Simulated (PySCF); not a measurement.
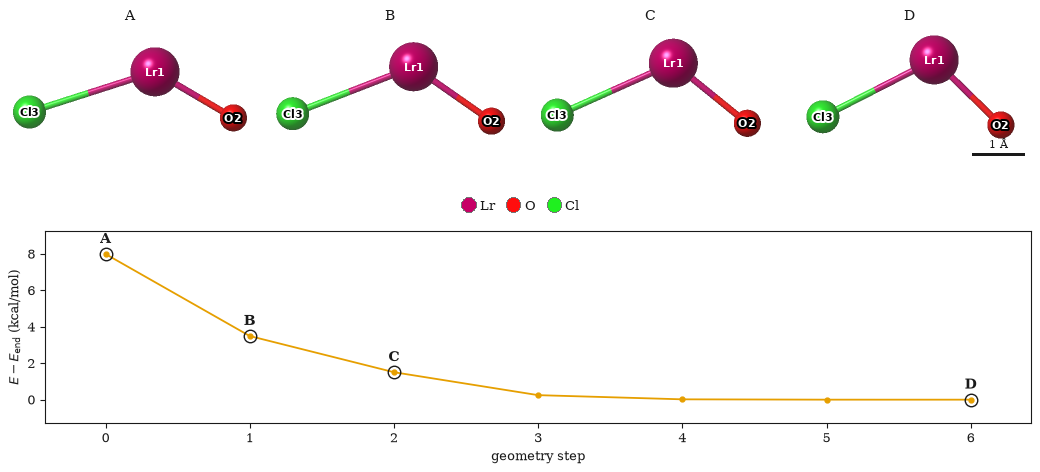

Frames of a relaxation of LrOCl, marked on the history of the run. A ball-and-stick model, seen face on.

Level of theory: RKS PBE0, Lr Stuttgart RSC 1997 with ECP60, O def2-SVP, Cl def2-SVP; non-relativistic Hamiltonian with scalar-relativistic core potentials; density fitting in PySCF. Set-up: symmetry kept (Cs).

**Describe the path.**

O2 moves most after the best rigid fit: 0.28 Å. Largest moves by element: O 0.28 Å, Cl 0.28 Å, Lr 0.23 Å. Near-neighbour distances that change, for instance: Lr1–Cl3 2.580 → 2.445 Å, Lr1–O2 1.786 → 1.832 Å. Bond angles that change, for instance: O2–Lr1–Cl3 131.8° → 108.6°. Over 6 geometry steps the energy falls by 7.99 kcal/mol. Largest force component: 2.8 eV/Å at the start, 0.015 eV/Å at the end. From step 0 to 1: Lr1 moves most (0.10 Å), energy −4.50 kcal/mol. From step 1 to 2: O and Cl atoms move most (0.09 Å), energy −1.98 kcal/mol. From step 2 to 6: O2 moves most (0.13 Å), energy −1.51 kcal/mol.

```json
{"step": "0", "E − E(0), kcal/mol": "0.00", "largest force component, eV/Å": "2.8375"}
{"step": "1", "E − E(0), kcal/mol": "-4.50", "largest force component, eV/Å": "0.9984"}
{"step": "2", "E − E(0), kcal/mol": "-6.48", "largest force component, eV/Å": "1.1906"}
{"step": "3", "E − E(0), kcal/mol": "-7.74", "largest force component, eV/Å": "0.6942"}
{"step": "4", "E − E(0), kcal/mol": "-7.97", "largest force component, eV/Å": "0.1831"}
{"step": "5", "E − E(0), kcal/mol": "-7.99", "largest force component, eV/Å": "0.0253"}
{"step": "6", "E − E(0), kcal/mol": "-7.99", "largest force component, eV/Å": "0.0147"}
```

Run time: the PySCF run behind this (3 atoms in its input) took 24 s of wall time on 2 threads of AMD EPYC 9R45 (Zen 5). The host was shared with other jobs, which can slow a run.
